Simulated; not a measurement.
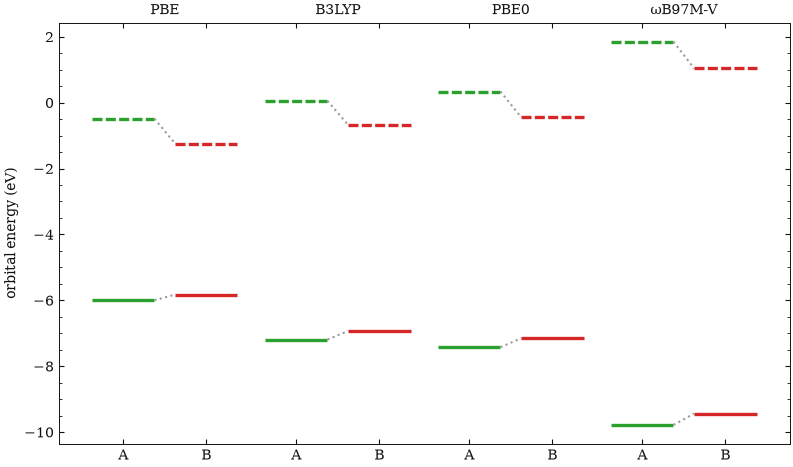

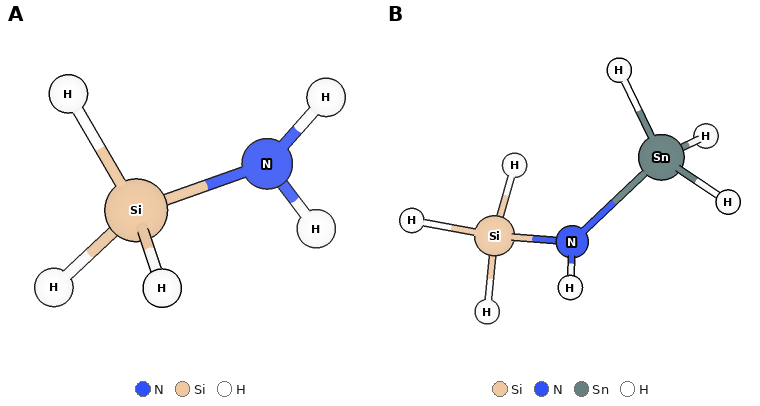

One change: A, SiNH₅ (SMILES N[SiH3]), becomes B, SnSiNH₇ (SMILES [SiH3][NH][SnH3]). H on N is replaced by SnH₃. HOMO (solid) and LUMO (dashed) computed in def2-TZVPP at PBE0-D4/def2-TZVP geometries, both minima by their frequencies, gas phase. Empty levels above zero depend strongly on the basis.

Q: What does the change do to HOMO and LUMO?

A: PBE: the HOMO rises by 0.17 eV, the LUMO falls by 0.76 eV, and the separation goes from 5.51 to 4.58 eV. B3LYP: the HOMO rises by 0.26 eV, the LUMO falls by 0.73 eV, and the separation goes from 7.25 to 6.25 eV. PBE0: the HOMO rises by 0.27 eV, the LUMO falls by 0.78 eV, and the separation goes from 7.76 to 6.71 eV. ωB97M-V: the HOMO rises by 0.35 eV, the LUMO falls by 0.81 eV, and the separation goes from 11.63 to 10.47 eV.

Q: Do the functionals agree on the effect?

A: They agree on the direction for both levels; the HOMO shift lies between 0.17 and 0.35 eV and the LUMO shift between −0.81 and −0.73 eV, while the separations themselves differ by up to 6.1 eV between functionals.

Known limits of this run: core potentials past krypton; spin-orbit coupling is left out, and with Sn it can shift these values.
